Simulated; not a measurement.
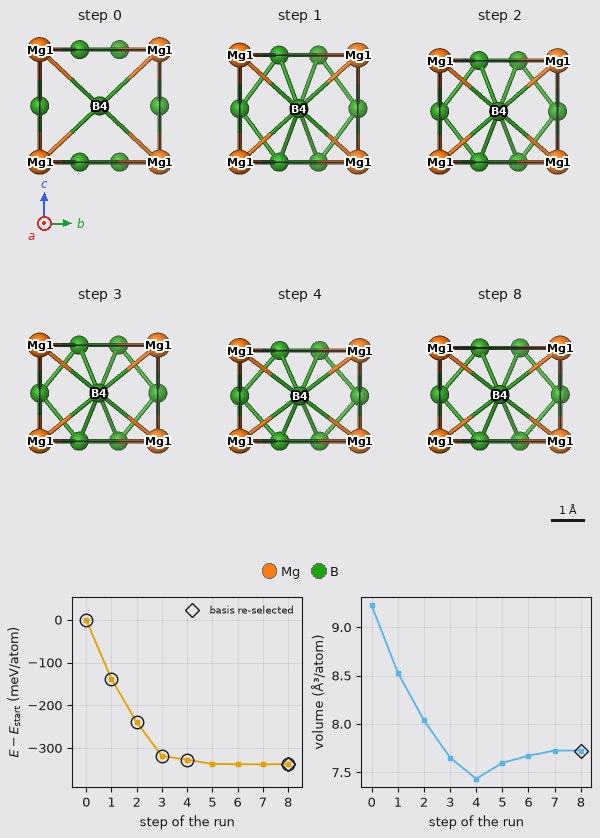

Frames of a relaxation of solid MgB5 (a generated structure, set up in P6/mmm) (coarse preliminary run), marked on the history of the run. Style: ball-and-stick. Shown: the cell of the calculation, along the a axis.

Computed with an electronic-structure code, DFT PBE, scalar-relativistic, plane waves, PAW. (plane-wave cutoff 420 eV; k-point mesh 6 × 6 × 6; occupations gaussian; smearing width 0.1 eV; no spin polarisation; cell and atoms relaxed; force threshold 0.04 eV/Å; at most 70 steps)

What happens along the run?

Answer. No atom moves by more than 0.005 Å relative to the cell. The drawn cell changes as follows: a = b 4.284 → 4.308 Å (+0.6 %), c 3.483 → 2.885 Å (−17.2 %); the volume changes by −16.3 %. Near-neighbour distances that change, for instance: B–B 2.136 → 1.904 Å, B–Mg 2.761 → 2.592 Å, B–Mg 2.473 → 2.487 Å. Among the angles between lasting bonds that change: Mg–B–Mg 101.8° → 112.4°, Mg–B–Mg 78.2° → 67.6°. The space group stays P6/mmm (No. 191). Over 7 accepted moves (8 points after the start) the energy falls by 337 meV per atom. All forces vanish by symmetry, so only the cell relaxes. Pressure: −24.40 GPa at the start and 0.00 GPa at the end. At 1 point the geometry stayed and the basis and grid were re-selected for the new cell (energy shift of 0.6 meV per atom at most each time). The run took 17 s on 1 thread of Intel(R) Xeon(R) Platinum 8488C (Sapphire Rapids), on a shared host, peak memory 0.37 GiB. From step 0 to 1: volume −7.5 %, energy −138 meV per atom. From step 1 to 2: volume −5.8 %, energy −101 meV per atom. From step 2 to 3: volume −4.8 %, energy −79.2 meV per atom. From step 3 to 4: volume −2.9 %, energy −8.9 meV per atom. From step 4 to 8: volume +3.9 %, energy −10.3 meV per atom.
